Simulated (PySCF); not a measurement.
**PH3: NMR shifts at several levels of theory**

How much do the NMR shifts of PH3 (`P`) depend on the level of theory, and what does each level cost?

The runs use PySCF 2.14.0, with density-fitted response routines of our own; the level of theory stands in each step. All values are computed, except where a source is named. Atoms are numbered from 0 throughout.

## (1) Starting geometry

4 atoms, charge 0, multiplicity 1; geometry from: GFN2-xTB.

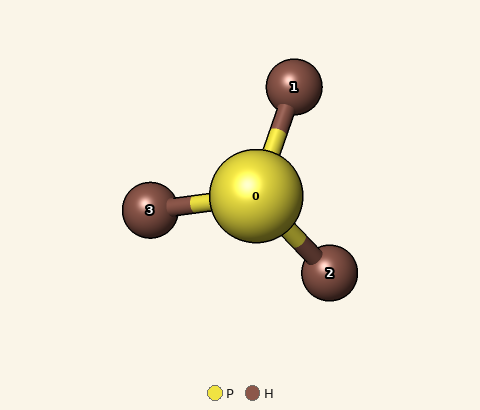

The starting geometry (phosphorus yellow, hydrogen brown), atoms numbered.

## (2) Nuclear shieldings: WP04/IGLO-III

Job settings and geometry (Å):

```
{"job": {"kind": "nmr", "xc": "WP04", "basis": "IGLO-III", "pop": false}, "charge": 0, "multiplicity": 1}
P     -0.001477     0.003466     0.570380
H     -0.558658     1.008622    -0.205648
H      1.158342    -0.016325    -0.189555
H     -0.587973    -0.990990    -0.198030
```

With the program's defaults for keys left out, this is: GIAO WP04/IGLO-III NMR shielding, non-relativistic, gas phase.

The run is started by

```bash
$ OMP_NUM_THREADS=1 python probes_run.py task.json out
```

The driver reads the jobs from task.json and runs them one after another.

Log:

```text
coarse grid: 3488 points
cycle   1  E = -346.8649892299  dE = -1.615e-01  |g| = 1.946e-01  |ddm| = 1.281e+00
cycle   2  E = -346.8683360103  dE = -3.347e-03  |g| = 1.690e-01  |ddm| = 3.747e-01
cycle   3  E = -346.8738189623  dE = -5.483e-03  |g| = 1.022e-02  |ddm| = 1.473e-01
cycle   4  E = -346.8738419608  dE = -2.300e-05  |g| = 6.176e-03  |ddm| = 1.322e-02
cycle   5  E = -346.8738528691  dE = -1.091e-05  |g| = 4.133e-04  |ddm| = 4.204e-03
cycle   6  E = -346.8738529167  dE = -4.760e-08  |g| = 7.266e-05  |ddm| = 6.303e-04
final grid: 28048 points
cycle   7  E = -346.8756357538  dE = -1.588e-05  |g| = 2.433e-03  |ddm| = 1.406e-02
cycle   8  E = -346.8756359168  dE = -1.630e-07  |g| = 1.142e-03  |ddm| = 1.414e-03
cycle   9  E = -346.8756359827  dE = -6.596e-08  |g| = 1.365e-04  |ddm| = 5.439e-04
cycle  10  E = -346.8756359864  dE = -3.692e-09  |g| = 5.529e-05  |ddm| = 1.832e-04
cycle  11  E = -346.8756359874  dE = -9.586e-10  |g| = 6.887e-06  |ddm| = 5.630e-05
converged SCF energy = -346.8756359874

GIAO shielding tensors (ppm)
atom      isotropic    diamagn.    paramagn.     s11        s22        s33       span
  0 P      557.402     975.560    -418.159    520.953    575.605    575.648     54.694
  1 H       30.913      31.210      -0.298     26.889     28.127     37.722     10.832
  2 H       30.912      31.208      -0.296     26.889     28.127     37.721     10.832
  3 H       30.911      31.208      -0.298     26.887     28.126     37.719     10.832
```

It took 0.9 s on 1 thread, shared host.

The references, computed at this level on geometries of the same kind, shield at (ppm): 1H TMS 32.23, 31P PH3 557.4. Their shielding less the atom's gives the shift. The references are single molecules in the gas phase, so shifts against H2O, NH3, PH3, H3PO4 or CFCl3 are not on the usual liquid scales and can be off by tens of ppm. This molecule is itself the reference for 31P, where its shift is zero by definition. Atoms listed in one row are averaged.

| atoms | environment | σ (ppm) | δ (ppm) |
| --- | --- | --- | --- |
| H1, H2, H3 | hydrogen on a phosphorus | 30.91 | 1.32 |
| P0 | phosphorus bonded to 3 H | 557.4 | 0.0 |

## (3) Shielding tensors: B97-2/IGLO-III

Job settings and geometry (Å):

```
{"job": {"kind": "nmr", "xc": "B97-2", "basis": "IGLO-III", "pop": false}, "charge": 0, "multiplicity": 1}
P     -0.001477     0.003466     0.570380
H     -0.558658     1.008622    -0.205648
H      1.158342    -0.016325    -0.189555
H     -0.587973    -0.990990    -0.198030
```

With the program's defaults for keys left out, this is: GIAO B97-2/IGLO-III NMR shielding, non-relativistic, gas phase.

Log:

```text
coarse grid: 3488 points
cycle   1  E = -343.1652192656  dE = -1.663e-01  |g| = 1.287e-01  |ddm| = 1.244e+00
cycle   2  E = -343.1670380189  dE = -1.819e-03  |g| = 5.675e-02  |ddm| = 2.018e-01
cycle   3  E = -343.1679786380  dE = -9.406e-04  |g| = 2.535e-02  |ddm| = 8.583e-02
cycle   4  E = -343.1681033385  dE = -1.247e-04  |g| = 2.142e-03  |ddm| = 2.128e-02
cycle   5  E = -343.1681040129  dE = -6.744e-07  |g| = 5.637e-04  |ddm| = 1.574e-03
final grid: 28048 points
cycle   6  E = -343.1719230433  dE = -1.758e-05  |g| = 1.307e-03  |ddm| = 1.014e-02
cycle   7  E = -343.1719231805  dE = -1.372e-07  |g| = 7.083e-04  |ddm| = 1.760e-03
cycle   8  E = -343.1719232904  dE = -1.099e-07  |g| = 1.851e-04  |ddm| = 8.074e-04
cycle   9  E = -343.1719232955  dE = -5.097e-09  |g| = 2.856e-05  |ddm| = 1.315e-04
cycle  10  E = -343.1719232956  dE = -1.813e-10  |g| = 5.828e-06  |ddm| = 2.223e-05
converged SCF energy = -343.1719232956

GIAO shielding tensors (ppm)
atom      isotropic    diamagn.    paramagn.     s11        s22        s33       span
  0 P      610.209     971.819    -361.610    561.034    634.777    634.818     73.784
  1 H       30.519      30.482       0.036     26.206     27.386     37.964     11.758
  2 H       30.518      30.481       0.037     26.206     27.385     37.964     11.758
  3 H       30.516      30.480       0.037     26.204     27.384     37.961     11.757
```

It took 1.7 s on 1 thread, shared host.

In short: δ P0 0.0, H1 1.43 ppm (means over like atoms).

## (4) NMR shieldings: BHandHLYP/IGLO-III

Job settings and geometry (Å):

```
{"job": {"kind": "nmr", "xc": "BHandHLYP", "basis": "IGLO-III", "pop": false}, "charge": 0, "multiplicity": 1}
P     -0.001477     0.003466     0.570380
H     -0.558658     1.008622    -0.205648
H      1.158342    -0.016325    -0.189555
H     -0.587973    -0.990990    -0.198030
```

With the program's defaults for keys left out, this is: GIAO BHandHLYP/IGLO-III NMR shielding, non-relativistic, gas phase.

Log:

```text
coarse grid: 3488 points
cycle   1  E = -343.1402360488  dE = -1.923e-01  |g| = 1.266e-01  |ddm| = 1.213e+00
cycle   2  E = -343.1439905242  dE = -3.754e-03  |g| = 3.570e-02  |ddm| = 1.498e-01
cycle   3  E = -343.1443575457  dE = -3.670e-04  |g| = 1.171e-02  |ddm| = 4.085e-02
cycle   4  E = -343.1444011564  dE = -4.361e-05  |g| = 3.708e-03  |ddm| = 1.429e-02
cycle   5  E = -343.1444043832  dE = -3.227e-06  |g| = 2.854e-04  |ddm| = 3.758e-03
final grid: 28048 points
cycle   6  E = -343.1449346169  dE = -4.001e-06  |g| = 5.672e-04  |ddm| = 8.960e-03
cycle   7  E = -343.1449346600  dE = -4.315e-08  |g| = 1.538e-04  |ddm| = 9.550e-04
cycle   8  E = -343.1449346670  dE = -7.040e-09  |g| = 7.404e-05  |ddm| = 2.573e-04
cycle   9  E = -343.1449346681  dE = -1.053e-09  |g| = 6.858e-06  |ddm| = 6.028e-05
cycle  10  E = -343.1449346681  dE = -2.012e-11  |g| = 1.265e-06  |ddm| = 1.330e-05
converged SCF energy = -343.1449346681

GIAO shielding tensors (ppm)
atom      isotropic    diamagn.    paramagn.     s11        s22        s33       span
  0 P      603.763     970.304    -366.541    559.427    625.911    625.952     66.525
  1 H       30.551      30.608      -0.056     26.257     27.391     38.007     11.750
  2 H       30.551      30.606      -0.055     26.256     27.390     38.007     11.750
  3 H       30.549      30.605      -0.056     26.255     27.389     38.004     11.749
```

Wall time 1 s (1 thread, shared host).

In short: δ P0 0.0, H1 1.50 ppm (means over like atoms).

## (5) NMR shieldings: CAM-B3LYP/IGLO-III

Job settings and geometry (Å):

```
{"job": {"kind": "nmr", "xc": "CAM-B3LYP", "basis": "IGLO-III", "pop": false}, "charge": 0, "multiplicity": 1}
P     -0.001477     0.003466     0.570380
H     -0.558658     1.008622    -0.205648
H      1.158342    -0.016325    -0.189555
H     -0.587973    -0.990990    -0.198030
```

Method: GIAO CAM-B3LYP/IGLO-III NMR shielding, non-relativistic, gas phase.

Log:

```text
coarse grid: 3488 points
cycle   1  E = -343.1506625018  dE = -1.983e-01  |g| = 1.457e-01  |ddm| = 1.202e+00
cycle   2  E = -343.1540495754  dE = -3.387e-03  |g| = 4.491e-02  |ddm| = 1.527e-01
cycle   3  E = -343.1545172662  dE = -4.677e-04  |g| = 1.187e-02  |ddm| = 4.341e-02
cycle   4  E = -343.1545580103  dE = -4.074e-05  |g| = 4.357e-03  |ddm| = 1.417e-02
cycle   5  E = -343.1545621948  dE = -4.184e-06  |g| = 4.225e-04  |ddm| = 4.159e-03
final grid: 28048 points
cycle   6  E = -343.1554454960  dE = -6.701e-06  |g| = 9.637e-04  |ddm| = 8.729e-03
cycle   7  E = -343.1554455653  dE = -6.925e-08  |g| = 2.199e-04  |ddm| = 1.056e-03
cycle   8  E = -343.1554455732  dE = -7.947e-09  |g| = 5.154e-05  |ddm| = 2.442e-04
cycle   9  E = -343.1554455739  dE = -6.987e-10  |g| = 2.121e-05  |ddm| = 6.883e-05
converged SCF energy = -343.1554455739

GIAO shielding tensors (ppm)
atom      isotropic    diamagn.    paramagn.     s11        s22        s33       span
  0 P      601.634     971.839    -370.205    552.111    626.374    626.417     74.306
  1 H       30.502      30.438       0.064     26.197     27.353     37.955     11.758
  2 H       30.501      30.437       0.064     26.196     27.353     37.955     11.759
  3 H       30.500      30.436       0.064     26.195     27.351     37.952     11.758
```

Wall time 1 s (1 thread, shared host).

Key values: δ P0 0.0, H1 1.45 ppm (means over like atoms).

## (6) Nuclear shieldings: wB97X-D/IGLO-III

Job settings and geometry (Å):

```
{"job": {"kind": "nmr", "xc": "wB97X-D", "basis": "IGLO-III", "pop": false}, "charge": 0, "multiplicity": 1}
P     -0.001477     0.003466     0.570380
H     -0.558658     1.008622    -0.205648
H      1.158342    -0.016325    -0.189555
H     -0.587973    -0.990990    -0.198030
```

Method: GIAO wB97X-D/IGLO-III NMR shielding, non-relativistic, gas phase.

Log:

```text
coarse grid: 3488 points
cycle   1  E = -343.1394404461  dE = -2.136e-01  |g| = 1.521e-01  |ddm| = 1.203e+00
cycle   2  E = -343.1441153527  dE = -4.675e-03  |g| = 5.064e-02  |ddm| = 1.747e-01
cycle   3  E = -343.1447027584  dE = -5.874e-04  |g| = 1.053e-02  |ddm| = 4.357e-02
cycle   4  E = -343.1447485047  dE = -4.575e-05  |g| = 4.447e-03  |ddm| = 1.754e-02
cycle   5  E = -343.1447546819  dE = -6.177e-06  |g| = 6.451e-04  |ddm| = 6.638e-03
final grid: 28048 points
cycle   6  E = -343.1494638911  dE = -2.883e-05  |g| = 2.143e-03  |ddm| = 1.099e-02
cycle   7  E = -343.1494646062  dE = -7.151e-07  |g| = 5.497e-04  |ddm| = 1.857e-03
cycle   8  E = -343.1494646839  dE = -7.774e-08  |g| = 1.509e-04  |ddm| = 5.738e-04
cycle   9  E = -343.1494646907  dE = -6.719e-09  |g| = 5.323e-05  |ddm| = 1.516e-04
cycle  10  E = -343.1494646916  dE = -9.388e-10  |g| = 6.100e-06  |ddm| = 6.294e-05
converged SCF energy = -343.1494646916

GIAO shielding tensors (ppm)
atom      isotropic    diamagn.    paramagn.     s11        s22        s33       span
  0 P      607.848     971.863    -364.016    557.967    632.762    632.815     74.848
  1 H       30.481      30.511      -0.030     26.136     27.297     38.009     11.873
  2 H       30.479      30.509      -0.030     26.134     27.294     38.007     11.873
  3 H       30.478      30.508      -0.030     26.134     27.295     38.006     11.873
```

Wall time 1 s (1 thread, shared host).

Key values: δ P0 0.0, H1 1.48 ppm (means over like atoms).

## (7) Nuclear shieldings: LC-wPBE/IGLO-III

Job settings and geometry (Å):

```
{"job": {"kind": "nmr", "xc": "LC-wPBE", "basis": "IGLO-III", "pop": false}, "charge": 0, "multiplicity": 1}
P     -0.001477     0.003466     0.570380
H     -0.558658     1.008622    -0.205648
H      1.158342    -0.016325    -0.189555
H     -0.587973    -0.990990    -0.198030
```

Method: GIAO LC-wPBE/IGLO-III NMR shielding, non-relativistic, gas phase.

Log:

```text
coarse grid: 3488 points
cycle   1  E = -343.0357535564  dE = -2.301e-01  |g| = 1.899e-01  |ddm| = 1.216e+00
cycle   2  E = -343.0424491486  dE = -6.696e-03  |g| = 5.892e-02  |ddm| = 1.584e-01
cycle   3  E = -343.0430411173  dE = -5.920e-04  |g| = 1.071e-02  |ddm| = 4.195e-02
cycle   4  E = -343.0431334663  dE = -9.235e-05  |g| = 2.617e-03  |ddm| = 2.185e-02
cycle   5  E = -343.0431378915  dE = -4.425e-06  |g| = 3.380e-04  |ddm| = 7.029e-03
final grid: 28048 points
cycle   6  E = -343.0493307851  dE = -3.800e-05  |g| = 7.840e-03  |ddm| = 1.009e-02
cycle   7  E = -343.0493325412  dE = -1.756e-06  |g| = 3.518e-03  |ddm| = 2.632e-03
cycle   8  E = -343.0493330659  dE = -5.247e-07  |g| = 9.777e-05  |ddm| = 1.029e-03
cycle   9  E = -343.0493330709  dE = -4.992e-09  |g| = 3.384e-05  |ddm| = 1.865e-04
cycle  10  E = -343.0493330715  dE = -5.971e-10  |g| = 8.171e-06  |ddm| = 7.592e-05
converged SCF energy = -343.0493330715

GIAO shielding tensors (ppm)
atom      isotropic    diamagn.    paramagn.     s11        s22        s33       span
  0 P      612.858     972.153    -359.295    562.364    638.084    638.127     75.762
  1 H       30.416      30.392       0.024     26.005     27.171     38.072     12.067
  2 H       30.416      30.392       0.024     26.005     27.170     38.072     12.067
  3 H       30.414      30.390       0.024     26.003     27.169     38.069     12.066
```

Wall time 1.2 s (1 thread, shared host).

In short: δ P0 0.0, H1 1.49 ppm (means over like atoms).

(Part 1 of 2 ends here.)
